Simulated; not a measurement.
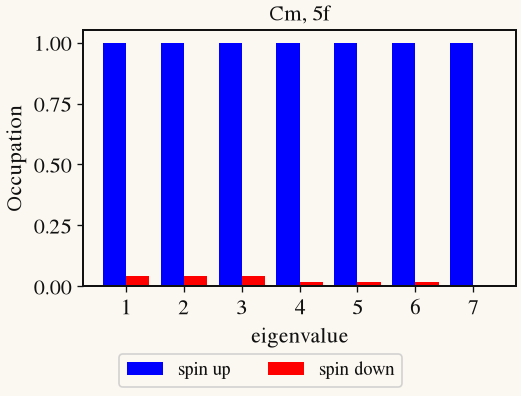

Eigenvalues of the local occupation matrix of the f shell (Löwdin-orthogonalised atomic projectors).

System: CmI3, space group Pm-3m (No. 221), 4 atoms in the cell, ReO3 type.

```yaml
crystal:
  lattice:
    - [6.14954, 0.00000, 0.00000]
    - [0.00000, 6.14954, 0.00000]
    - [0.00000, 0.00000, 6.14954]
  atoms:
    - { symbol: Cm, position: [0.00000, 0.00000, 0.00000] }
    - { symbol: I, position: [0.50000, 0.00000, 0.00000] }
    - { symbol: I, position: [0.00000, 0.00000, 0.50000] }
    - { symbol: I, position: [0.00000, 0.50000, 0.00000] }
```

Computed with an electronic-structure code: DFT r2SCAN, scalar-relativistic, plane waves, PAW, spin-polarised, 4×4×4 k mesh, 500 eV cutoff, Gaussian smearing of 0.05 eV.

**What configuration do these occupations show?**

Counting eigenvalues over 0.6 as filled, Cm has 7 filled f states (f⁷), 7 up and 0 down; the eigenvalues sum to 7.2. The small eigenvalues come from mixing with neighbours' orbitals.

The run may have settled in a state above the lowest, so this need not be the ground state. The structure was built from a prototype or by substitution, so it need not be a known phase. Spin-orbit coupling is left out, which matters for Cm.

Run time: a run of the r2SCAN single point behind this (4 atoms in its input) needed 25 s of wall time on 2 threads of Arm Neoverse V2, with a peak memory of 1 GiB. Launch command: `dft run input.yaml --threads 2 --pin off --max-ram 3072MiB --backend cpu --events-out ev --progress --plain --runs-dir out`. The host was shared, so the time is rough. The program was a development build.
